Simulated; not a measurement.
Molecular dynamics of GeH4F2 (part 1 of 3)

System: GeH4F2.
Method: RKS PBE0-D4/def2-SVP.

It belongs to a series of runs on one base structure; here: dynamics from the highest image of the converged band. Figures and captions count atoms from 1; the log counts them from 0 in places.

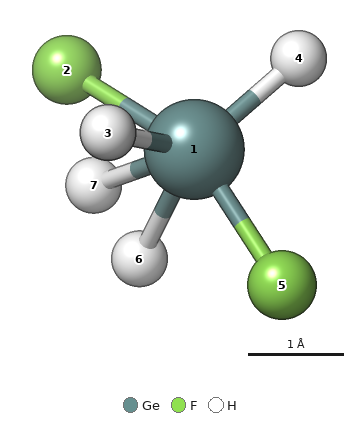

The structure as given in the input (ball-and-stick view, seen at a tilt; atoms are numbered from 1 in the order of the input). Sticks mark near contacts. Bond lengths as drawn: F–Ge 1.76 to 2.00 Å and Ge–H 1.52 to 1.85 Å.

Input file:
```yaml
crystal:
  periodic: [false, false, false]
  atoms:
    - { symbol: Ge, position_ang: [-0.153023, 0.067341, -0.024174] }
    - { symbol: F, position_ang: [-0.370003, 0.809971, 1.81962] }
    - { symbol: H, position_ang: [1.258425, -0.420832, 0.276366] }
    - { symbol: H, position_ang: [-0.522827, 1.394863, -0.672606] }
    - { symbol: F, position_ang: [-0.677958, -1.08964, -1.241933] }
    - { symbol: H, position_ang: [-1.488004, -0.744248, 0.882945] }
    - { symbol: H, position_ang: [-1.177709, -0.123552, 1.509982] }
basis:
  gaussian: { orbitals: def2-SVP }
hamiltonian:
  xc: pbe0
  dispersion: d4
md:
  timestep: 0.5
  n_steps: 200
  ensemble: nve
  temperature: 100.0
  initial_velocities: maxwell_boltzmann
  seed: 11732
```

Launch command:
```bash
dft run input.yaml --threads 1 --pin off --max-ram 2048MiB --backend cpu --events-out ev --progress --plain --runs-dir out
```

Output:
```
Engine: dft, aarch64-unknown-linux-gnu
Functional definition: PBE0
  parameter a = 0.25
  parameter kappa = 0.804
  parameter beta = 0.06672455060314922
  exchange = (1 - a)*pbe_x(kappa = kappa, mu = beta*pi^2/3) + a*exact_x
  correlation = pbe_c(beta = beta)
835 factors; integrals over basis functions are off by at most 3.6e-4 eV
mean field evaluation 1: about -61989.5061 eV, gradient 4.4e1 eV
mean field evaluation 2: about -61982.8467 eV, gradient 8.0e1 eV
mean field evaluation 4: about -61992.4067 eV, gradient 1.9e0 eV
mean field evaluation 8: about -61992.4242 eV, gradient 1.7e-1 eV
mean field -61992.42428176 eV, -2278.1795723803 hartree, gradient 7.5e-5 eV, S^2 0.000000; 0 other end points of the search recorded, 0 dependent functions left out
the calculation of the forces begins
reference -61992.42430295 eV, -2278.1795731591 hartree; 27, 27 occupied and 53, 53 virtual orbitals, 835 factors
md step     0: t =     0.00 fs  T =   100.0 K  F+E_penalty+E_count = -61992.49334486 eV  E_kin = 0.064630 eV  conserved = -61992.42871486 eV  (24 SCF iters)
these checks for a lower state are left out or cut short: starts, cluster_reference, orbital_swaps, neighbouring_geometries, increment
835 factors; integrals over basis functions are off by at most 3.6e-4 eV
mean field evaluation 16: about -61992.4087 eV, gradient 8.2e-4 eV
mean field -61992.42309326 eV, -2278.1795287036 hartree, gradient 1.2e-5 eV, S^2 0.000000; 0 other end points of the search recorded, 0 dependent functions left out
the calculation of the forces begins
reference -61992.42311448 eV, -2278.1795294835 hartree; 27, 27 occupied and 53, 53 virtual orbitals, 835 factors
md step     1: t =     0.50 fs  T =    98.3 K  F+E_penalty+E_count = -61992.49222551 eV  E_kin = 0.063523 eV  conserved = -61992.42870280 eV  (29 SCF iters)
[... from here on the SCF iterations and repeated set-up lines of each step are left out, up to the last step ...]
md step     2: t =     1.00 fs  T =    93.4 K  F+E_penalty+E_count = -61992.48900749 eV  E_kin = 0.060333 eV  conserved = -61992.42867429 eV  (30 SCF iters)
md step     3: t =     1.50 fs  T =    85.9 K  F+E_penalty+E_count = -61992.48413275 eV  E_kin = 0.055498 eV  conserved = -61992.42863451 eV  (30 SCF iters)
md step     4: t =     2.00 fs  T =    76.8 K  F+E_penalty+E_count = -61992.47822448 eV  E_kin = 0.049635 eV  conserved = -61992.42858969 eV  (23 SCF iters)
md step     5: t =     2.50 fs  T =    67.2 K  F+E_penalty+E_count = -61992.47198912 eV  E_kin = 0.043443 eV  conserved = -61992.42854592 eV  (23 SCF iters)
md step     6: t =     3.00 fs  T =    58.2 K  F+E_penalty+E_count = -61992.46611835 eV  E_kin = 0.037609 eV  conserved = -61992.42850916 eV  (23 SCF iters)
md step     7: t =     3.50 fs  T =    50.6 K  F+E_penalty+E_count = -61992.46119946 eV  E_kin = 0.032716 eV  conserved = -61992.42848296 eV  (21 SCF iters)
md step     8: t =     4.00 fs  T =    45.1 K  F+E_penalty+E_count = -61992.45764883 eV  E_kin = 0.029179 eV  conserved = -61992.42846986 eV  (23 SCF iters)
md step     9: t =     4.50 fs  T =    42.1 K  F+E_penalty+E_count = -61992.45566880 eV  E_kin = 0.027197 eV  conserved = -61992.42847170 eV  (22 SCF iters)
md step    10: t =     5.00 fs  T =    41.4 K  F+E_penalty+E_count = -61992.45522982 eV  E_kin = 0.026743 eV  conserved = -61992.42848721 eV  (23 SCF iters)
md step    11: t =     5.50 fs  T =    42.7 K  F+E_penalty+E_count = -61992.45608565 eV  E_kin = 0.027572 eV  conserved = -61992.42851351 eV  (22 SCF iters)
md step    12: t =     6.00 fs  T =    45.3 K  F+E_penalty+E_count = -61992.45781635 eV  E_kin = 0.029269 eV  conserved = -61992.42854696 eV  (22 SCF iters)
md step    13: t =     6.50 fs  T =    48.4 K  F+E_penalty+E_count = -61992.45989453 eV  E_kin = 0.031312 eV  conserved = -61992.42858234 eV  (23 SCF iters)
md step    14: t =     7.00 fs  T =    51.3 K  F+E_penalty+E_count = -61992.46177100 eV  E_kin = 0.033158 eV  conserved = -61992.42861287 eV  (23 SCF iters)
md step    15: t =     7.50 fs  T =    53.1 K  F+E_penalty+E_count = -61992.46297176 eV  E_kin = 0.034339 eV  conserved = -61992.42863313 eV  (23 SCF iters)
md step    16: t =     8.00 fs  T =    53.5 K  F+E_penalty+E_count = -61992.46318718 eV  E_kin = 0.034549 eV  conserved = -61992.42863860 eV  (23 SCF iters)
md step    17: t =     8.50 fs  T =    52.2 K  F+E_penalty+E_count = -61992.46234233 eV  E_kin = 0.033715 eV  conserved = -61992.42862717 eV  (23 SCF iters)
md step    18: t =     9.00 fs  T =    49.6 K  F+E_penalty+E_count = -61992.46062916 eV  E_kin = 0.032029 eV  conserved = -61992.42859973 eV  (23 SCF iters)
md step    19: t =     9.50 fs  T =    46.3 K  F+E_penalty+E_count = -61992.45848826 eV  E_kin = 0.029927 eV  conserved = -61992.42856100 eV  (23 SCF iters)
md step    20: t =    10.00 fs  T =    43.3 K  F+E_penalty+E_count = -61992.45653520 eV  E_kin = 0.028017 eV  conserved = -61992.42851833 eV  (24 SCF iters)
md step    21: t =    10.50 fs  T =    41.7 K  F+E_penalty+E_count = -61992.45544471 eV  E_kin = 0.026964 eV  conserved = -61992.42848042 eV  (22 SCF iters)
md step    22: t =    11.00 fs  T =    42.3 K  F+E_penalty+E_count = -61992.45581756 eV  E_kin = 0.027363 eV  conserved = -61992.42845441 eV  (24 SCF iters)
md step    23: t =    11.50 fs  T =    45.8 K  F+E_penalty+E_count = -61992.45806702 eV  E_kin = 0.029623 eV  conserved = -61992.42844438 eV  (23 SCF iters)
md step    24: t =    12.00 fs  T =    52.5 K  F+E_penalty+E_count = -61992.46235432 eV  E_kin = 0.033904 eV  conserved = -61992.42845015 eV  (24 SCF iters)
md step    25: t =    12.50 fs  T =    62.1 K  F+E_penalty+E_count = -61992.46859069 eV  E_kin = 0.040123 eV  conserved = -61992.42846737 eV  (30 SCF iters)
md step    26: t =    13.00 fs  T =    74.3 K  F+E_penalty+E_count = -61992.47650292 eV  E_kin = 0.048014 eV  conserved = -61992.42848890 eV  (29 SCF iters)
md step    27: t =    13.50 fs  T =    88.6 K  F+E_penalty+E_count = -61992.48574190 eV  E_kin = 0.057235 eV  conserved = -61992.42850712 eV  (29 SCF iters)
md step    28: t =    14.00 fs  T =   104.4 K  F+E_penalty+E_count = -61992.49600301 eV  E_kin = 0.067487 eV  conserved = -61992.42851555 eV  (29 SCF iters)
md step    29: t =    14.50 fs  T =   121.6 K  F+E_penalty+E_count = -61992.50712930 eV  E_kin = 0.078619 eV  conserved = -61992.42851040 eV  (29 SCF iters)
md step    30: t =    15.00 fs  T =   140.3 K  F+E_penalty+E_count = -61992.51917428 eV  E_kin = 0.090682 eV  conserved = -61992.42849187 eV  (29 SCF iters)
md step    31: t =    15.50 fs  T =   160.8 K  F+E_penalty+E_count = -61992.53240898 eV  E_kin = 0.103945 eV  conserved = -61992.42846377 eV  (29 SCF iters)
md step    32: t =    16.00 fs  T =   183.9 K  F+E_penalty+E_count = -61992.54726936 eV  E_kin = 0.118835 eV  conserved = -61992.42843439 eV  (29 SCF iters)
md step    33: t =    16.50 fs  T =   210.2 K  F+E_penalty+E_count = -61992.56423994 eV  E_kin = 0.135821 eV  conserved = -61992.42841847 eV  (28 SCF iters)
md step    34: t =    17.00 fs  T =   240.2 K  F+E_penalty+E_count = -61992.58366151 eV  E_kin = 0.155227 eV  conserved = -61992.42843464 eV  (28 SCF iters)
md step    35: t =    17.50 fs  T =   273.8 K  F+E_penalty+E_count = -61992.60546580 eV  E_kin = 0.176957 eV  conserved = -61992.42850854 eV  (28 SCF iters)
md step    36: t =    18.00 fs  T =   309.7 K  F+E_penalty+E_count = -61992.62883187 eV  E_kin = 0.200163 eV  conserved = -61992.42866857 eV  (29 SCF iters)
md step    37: t =    18.50 fs  T =   344.9 K  F+E_penalty+E_count = -61992.65182739 eV  E_kin = 0.222893 eV  conserved = -61992.42893394 eV  (28 SCF iters)
md step    38: t =    19.00 fs  T =   374.3 K  F+E_penalty+E_count = -61992.67122762 eV  E_kin = 0.241942 eV  conserved = -61992.42928545 eV  (25 SCF iters)
md step    39: t =    19.50 fs  T =   392.0 K  F+E_penalty+E_count = -61992.68293958 eV  E_kin = 0.253318 eV  conserved = -61992.42962125 eV  (28 SCF iters)
md step    40: t =    20.00 fs  T =   392.9 K  F+E_penalty+E_count = -61992.68363215 eV  E_kin = 0.253902 eV  conserved = -61992.42972984 eV  (28 SCF iters)
md step    41: t =    20.50 fs  T =   378.2 K  F+E_penalty+E_count = -61992.67379624 eV  E_kin = 0.244423 eV  conserved = -61992.42937339 eV  (28 SCF iters)
md step    42: t =    21.00 fs  T =   359.4 K  F+E_penalty+E_count = -61992.66081032 eV  E_kin = 0.232259 eV  conserved = -61992.42855109 eV  (28 SCF iters)
md step    43: t =    21.50 fs  T =   356.6 K  F+E_penalty+E_count = -61992.65823575 eV  E_kin = 0.230486 eV  conserved = -61992.42774974 eV  (29 SCF iters)
md step    44: t =    22.00 fs  T =   387.8 K  F+E_penalty+E_count = -61992.67831669 eV  E_kin = 0.250628 eV  conserved = -61992.42768860 eV  (29 SCF iters)
md step    45: t =    22.50 fs  T =   453.7 K  F+E_penalty+E_count = -61992.72179204 eV  E_kin = 0.293218 eV  conserved = -61992.42857355 eV  (28 SCF iters)
md step    46: t =    23.00 fs  T =   534.5 K  F+E_penalty+E_count = -61992.77526474 eV  E_kin = 0.345464 eV  conserved = -61992.42980089 eV  (28 SCF iters)
md step    47: t =    23.50 fs  T =   602.4 K  F+E_penalty+E_count = -61992.81990764 eV  E_kin = 0.389322 eV  conserved = -61992.43058527 eV  (29 SCF iters, 3 dispersion substeps)
md step    48: t =    24.00 fs  T =   638.1 K  F+E_penalty+E_count = -61992.84304089 eV  E_kin = 0.412426 eV  conserved = -61992.43061487 eV  (28 SCF iters, 3 dispersion substeps)
md step    49: t =    24.50 fs  T =   639.3 K  F+E_penalty+E_count = -61992.84326295 eV  E_kin = 0.413200 eV  conserved = -61992.43006285 eV  (28 SCF iters, 3 dispersion substeps)
md step    50: t =    25.00 fs  T =   617.5 K  F+E_penalty+E_count = -61992.82835030 eV  E_kin = 0.399082 eV  conserved = -61992.42926861 eV  (29 SCF iters, 3 dispersion substeps)
md step    51: t =    25.50 fs  T =   590.7 K  F+E_penalty+E_count = -61992.81027237 eV  E_kin = 0.381762 eV  conserved = -61992.42851073 eV  (28 SCF iters, 3 dispersion substeps)
md step    52: t =    26.00 fs  T =   576.9 K  F+E_penalty+E_count = -61992.80079695 eV  E_kin = 0.372844 eV  conserved = -61992.42795294 eV  (29 SCF iters, 3 dispersion substeps)
md step    53: t =    26.50 fs  T =   589.6 K  F+E_penalty+E_count = -61992.80872862 eV  E_kin = 0.381053 eV  conserved = -61992.42767517 eV  (29 SCF iters, 3 dispersion substeps)
md step    54: t =    27.00 fs  T =   635.6 K  F+E_penalty+E_count = -61992.83847436 eV  E_kin = 0.410758 eV  conserved = -61992.42771657 eV  (30 SCF iters, 3 dispersion substeps)
md step    55: t =    27.50 fs  T =   713.7 K  F+E_penalty+E_count = -61992.88934048 eV  E_kin = 0.461236 eV  conserved = -61992.42810402 eV  (28 SCF iters, 3 dispersion substeps)
md step    56: t =    28.00 fs  T =   814.3 K  F+E_penalty+E_count = -61992.95514613 eV  E_kin = 0.526292 eV  conserved = -61992.42885403 eV  (24 SCF iters, 3 dispersion substeps)
md step    57: t =    28.50 fs  T =   919.5 K  F+E_penalty+E_count = -61993.02418705 eV  E_kin = 0.594267 eV  conserved = -61992.42992024 eV  (27 SCF iters, 3 dispersion substeps)
md step    58: t =    29.00 fs  T =  1004.7 K  F+E_penalty+E_count = -61993.08039954 eV  E_kin = 0.649334 eV  conserved = -61992.43106546 eV  (27 SCF iters, 3 dispersion substeps)
md step    59: t =    29.50 fs  T =  1045.8 K  F+E_penalty+E_count = -61993.10758896 eV  E_kin = 0.675873 eV  conserved = -61992.43171578 eV  (28 SCF iters, 3 dispersion substeps)
md step    60: t =    30.00 fs  T =  1032.5 K  F+E_penalty+E_count = -61993.09840722 eV  E_kin = 0.667311 eV  conserved = -61992.43109629 eV  (27 SCF iters, 3 dispersion substeps)
md step    61: t =    30.50 fs  T =   984.2 K  F+E_penalty+E_count = -61993.06512159 eV  E_kin = 0.636068 eV  conserved = -61992.42905373 eV  (27 SCF iters, 3 dispersion substeps)
md step    62: t =    31.00 fs  T =   948.4 K  F+E_penalty+E_count = -61993.03995625 eV  E_kin = 0.612961 eV  conserved = -61992.42699542 eV  (28 SCF iters, 3 dispersion substeps)
md step    63: t =    31.50 fs  T =   969.5 K  F+E_penalty+E_count = -61993.05354144 eV  E_kin = 0.626604 eV  conserved = -61992.42693700 eV  (28 SCF iters, 3 dispersion substeps)
md step    64: t =    32.00 fs  T =  1048.7 K  F+E_penalty+E_count = -61993.10672320 eV  E_kin = 0.677807 eV  conserved = -61992.42891641 eV  (27 SCF iters, 3 dispersion substeps)
md step    65: t =    32.50 fs  T =  1143.7 K  F+E_penalty+E_count = -61993.17011450 eV  E_kin = 0.739182 eV  conserved = -61992.43093278 eV  (27 SCF iters, 3 dispersion substeps)
md step    66: t =    33.00 fs  T =  1207.9 K  F+E_penalty+E_count = -61993.21215957 eV  E_kin = 0.780641 eV  conserved = -61992.43151903 eV  (28 SCF iters, 3 dispersion substeps)
md step    67: t =    33.50 fs  T =  1223.4 K  F+E_penalty+E_count = -61993.22147665 eV  E_kin = 0.790681 eV  conserved = -61992.43079599 eV  (27 SCF iters, 3 dispersion substeps)
md step    68: t =    34.00 fs  T =  1202.8 K  F+E_penalty+E_count = -61993.20695938 eV  E_kin = 0.777402 eV  conserved = -61992.42955779 eV  (27 SCF iters, 3 dispersion substeps)
md step    69: t =    34.50 fs  T =  1173.2 K  F+E_penalty+E_count = -61993.18664714 eV  E_kin = 0.758225 eV  conserved = -61992.42842259 eV  (28 SCF iters, 3 dispersion substeps)
md step    70: t =    35.00 fs  T =  1160.9 K  F+E_penalty+E_count = -61993.17797136 eV  E_kin = 0.750294 eV  conserved = -61992.42767704 eV  (29 SCF iters, 3 dispersion substeps)
md step    71: t =    35.50 fs  T =  1184.1 K  F+E_penalty+E_count = -61993.19270677 eV  E_kin = 0.765292 eV  conserved = -61992.42741515 eV  (29 SCF iters, 3 dispersion substeps)
md step    72: t =    36.00 fs  T =  1249.2 K  F+E_penalty+E_count = -61993.23502193 eV  E_kin = 0.807343 eV  conserved = -61992.42767920 eV  (27 SCF iters, 3 dispersion substeps)
md step    73: t =    36.50 fs  T =  1349.5 K  F+E_penalty+E_count = -61993.30067203 eV  E_kin = 0.872171 eV  conserved = -61992.42850150 eV  (27 SCF iters, 3 dispersion substeps)
md step    74: t =    37.00 fs  T =  1465.0 K  F+E_penalty+E_count = -61993.37669653 eV  E_kin = 0.946851 eV  conserved = -61992.42984544 eV  (24 SCF iters, 3 dispersion substeps)
md step    75: t =    37.50 fs  T =  1564.6 K  F+E_penalty+E_count = -61993.44261038 eV  E_kin = 1.011194 eV  conserved = -61992.43141623 eV  (27 SCF iters, 3 dispersion substeps)
md step    76: t =    38.00 fs  T =  1614.4 K  F+E_penalty+E_count = -61993.47580489 eV  E_kin = 1.043366 eV  conserved = -61992.43243923 eV  (27 SCF iters, 3 dispersion substeps)
md step    77: t =    38.50 fs  T =  1596.9 K  F+E_penalty+E_count = -61993.46386373 eV  E_kin = 1.032055 eV  conserved = -61992.43180848 eV  (28 SCF iters, 3 dispersion substeps)
md step    78: t =    39.00 fs  T =  1533.1 K  F+E_penalty+E_count = -61993.42012027 eV  E_kin = 0.990868 eV  conserved = -61992.42925232 eV  (27 SCF iters, 3 dispersion substeps)
md step    79: t =    39.50 fs  T =  1482.6 K  F+E_penalty+E_count = -61993.38494525 eV  E_kin = 0.958221 eV  conserved = -61992.42672410 eV  (27 SCF iters, 3 dispersion substeps)
md step    80: t =    40.00 fs  T =  1499.4 K  F+E_penalty+E_count = -61993.39594319 eV  E_kin = 0.969039 eV  conserved = -61992.42690436 eV  (27 SCF iters, 3 dispersion substeps)
md step    81: t =    40.50 fs  T =  1580.0 K  F+E_penalty+E_count = -61993.45067028 eV  E_kin = 1.021176 eV  conserved = -61992.42949393 eV  (27 SCF iters, 3 dispersion substeps)
md step    82: t =    41.00 fs  T =  1669.5 K  F+E_penalty+E_count = -61993.51070603 eV  E_kin = 1.079022 eV  conserved = -61992.43168404 eV  (27 SCF iters, 3 dispersion substeps)
md step    83: t =    41.50 fs  T =  1716.2 K  F+E_penalty+E_count = -61993.54105834 eV  E_kin = 1.109149 eV  conserved = -61992.43190941 eV  (27 SCF iters, 3 dispersion substeps)
md step    84: t =    42.00 fs  T =  1708.4 K  F+E_penalty+E_count = -61993.53482670 eV  E_kin = 1.104117 eV  conserved = -61992.43070990 eV  (27 SCF iters, 3 dispersion substeps)
md step    85: t =    42.50 fs  T =  1668.8 K  F+E_penalty+E_count = -61993.50773682 eV  E_kin = 1.078543 eV  conserved = -61992.42919421 eV  (27 SCF iters, 3 dispersion substeps)
md step    86: t =    43.00 fs  T =  1630.9 K  F+E_penalty+E_count = -61993.48210756 eV  E_kin = 1.054056 eV  conserved = -61992.42805189 eV  (28 SCF iters, 3 dispersion substeps)
md step    87: t =    43.50 fs  T =  1621.7 K  F+E_penalty+E_count = -61993.47561283 eV  E_kin = 1.048099 eV  conserved = -61992.42751353 eV  (29 SCF iters, 3 dispersion substeps)
md step    88: t =    44.00 fs  T =  1654.4 K  F+E_penalty+E_count = -61993.49682067 eV  E_kin = 1.069225 eV  conserved = -61992.42759556 eV  (29 SCF iters, 3 dispersion substeps)
md step    89: t =    44.50 fs  T =  1727.0 K  F+E_penalty+E_count = -61993.54441567 eV  E_kin = 1.116149 eV  conserved = -61992.42826679 eV  (29 SCF iters, 3 dispersion substeps)
md step    90: t =    45.00 fs  T =  1822.9 K  F+E_penalty+E_count = -61993.60763067 eV  E_kin = 1.178155 eV  conserved = -61992.42947585 eV  (29 SCF iters, 3 dispersion substeps)
```

Timing: the PBE0-D4/def2-SVP dynamics run behind this (7 atoms in its input) took 7.8 min of wall time on one thread of Arm Neoverse V2, with a peak memory of 0.17 GiB. The host was shared, so the time is rough. The program was a development build.
